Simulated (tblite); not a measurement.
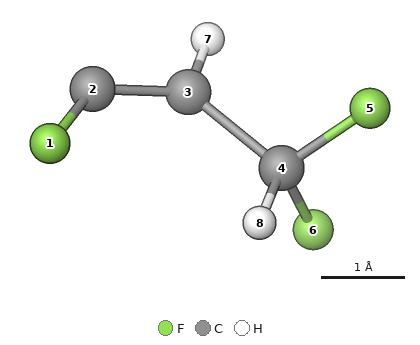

*The structure (ball-and-stick view, seen at a tilt; atoms are numbered from 1 in the order of the input).*

**Energy and gradient calculation, with input and output: C3H2F3**

- system: C3H2F3, multiplicity 4, SMILES F[C]=CC(F)F
- method: GFN2-xTB, U-SCC (tblite 0.8.0)

The geometry is that of the parent species in another charge or spin state. The geometry comes from this level: GFN2-xTB.

**Output**
```
E(total): -56029.42757457 kJ/mol
HOMO -7.7430 eV
LUMO 0.6307 eV, gap 8.3737 eV
|mu|: 1.2715 D, components 0.3939 1.2074 -0.0617
atom     charge      dE/dx        dE/dy        dE/dz   (Eh/bohr)
F 1     -0.1096    0.0101168   -0.0071845   -0.0246476
C 2      0.0700   -0.0344465   -0.2075540   -0.0680067
C 3     -0.0441    0.0301832    0.2215458    0.0862506
C 4      0.3081   -0.0068616   -0.0197202    0.0022282
F 5     -0.2073   -0.0028120    0.0077826   -0.0005338
F 6     -0.2078    0.0047005    0.0049917    0.0036284
H 7      0.1135   -0.0008789   -0.0001145    0.0012348
H 8      0.0772   -0.0000015    0.0002531   -0.0001538
gradient norm 0.328111 Eh/bohr
```

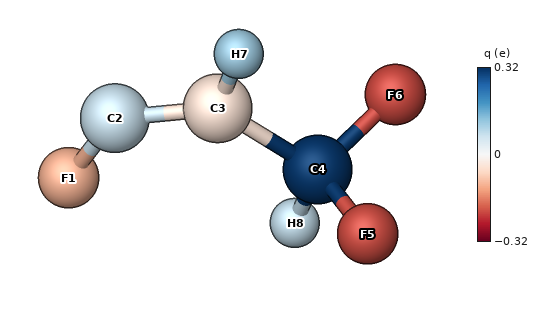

*Mulliken charges, as the colour of each atom (ball-and-stick view, seen at a tilt; atoms are numbered from 1 in the order of the input).*

By element: F −0.21 to −0.11, C −0.04 to +0.31 and H +0.08 to +0.11 e.

This output came from the following input.

**Input (xtb_job.py)**
```python
"""GFN2-xTB energy and gradient"""
import json
import numpy as np
from tblite.interface import Calculator
from tblite.interface import symbols_to_numbers

geometry = """
F      0.112980     2.092550     1.152760
C      0.530340     1.585740     0.018220
C      0.408550     0.408040    -0.513430
C     -0.327990    -0.762260     0.125770
F      0.518660    -1.799890     0.301500
F     -1.300370    -1.200970    -0.703470
H      0.838620     0.185810    -1.476420
H     -0.780780    -0.509030     1.095080
"""
lines = [l.split() for l in geometry.strip().splitlines()]
symbols = [l[0] for l in lines]
numbers = np.array(symbols_to_numbers(symbols))
positions = np.array([l[1:4] for l in lines], float) / 0.52917721

calc = Calculator("GFN2-xTB", numbers, positions, charge=0, uhf=3)
calc.set("verbosity", 0)
calc.set("accuracy", 0.1)
calc.add("spin-polarization", 1.0)
wfn = calc.singlepoint()

print(f"E(total): {wfn.get('energy') * 2625.4996:.8f} kJ/mol")
eps = np.atleast_2d(wfn.get("orbital-energies")) * 27.211386
occ = np.atleast_2d(wfn.get("orbital-occupations"))
filled = occ.sum(axis=0) if eps.shape[0] == 1 else occ[0]
homo = np.nonzero(filled > 0.5)[0].max()
print(f"HOMO {eps[0, homo]:.4f} eV")
if homo + 1 < eps.shape[1]:
    print(f"LUMO {eps[0, homo + 1]:.4f} eV, gap {eps[0, homo + 1] - eps[0, homo]:.4f} eV")
mu = wfn.get("dipole") * 2.541746
print(f"|mu|: {np.linalg.norm(mu):.4f} D, components " + " ".join(f"{c:.4f}" for c in mu))
q = wfn.get("charges")
g = wfn.get("gradient")
print("atom     charge      dE/dx        dE/dy        dE/dz   (Eh/bohr)")
for i, s in enumerate(symbols):
    print(f"{s:<2}{i + 1:<3} {q[i]:9.4f} {g[i, 0]:12.7f} {g[i, 1]:12.7f} {g[i, 2]:12.7f}")
print(f"gradient norm {np.linalg.norm(g):.6f} Eh/bohr")
out = {k: np.asarray(wfn.get(k)).tolist() for k in ("energy", "gradient", "charges", "dipole", "orbital-energies", "orbital-occupations")}
out.update(symbols=symbols, positions=(positions * 0.529177210903).tolist())
json.dump(out, open("results.json", "w"))
```

Launched with:
```bash
python xtb_job.py
```

**Key numbers**

```json
{"quantity": "outcome", "value": "converged"}
{"quantity": "total energy", "value": "−21.340482 hartree"}
{"quantity": "basis functions", "value": "26"}
{"quantity": "largest force", "value": "12.323 eV/Å"}
{"quantity": "dipole moment", "value": "1.27 D"}
{"quantity": "hardware", "value": "1 thread of Intel Xeon @ 2.50GHz (Skylake/Cascade Lake), 189 GiB of memory available, shared host"}
{"quantity": "peak memory", "value": "0.067 GiB"}
```

The tblite run behind this (8 atoms in its input) needed 0.42 s on one thread of Intel Xeon at 2.5 GHz (Skylake/Cascade Lake). The machine was shared with other jobs, which can slow a run.
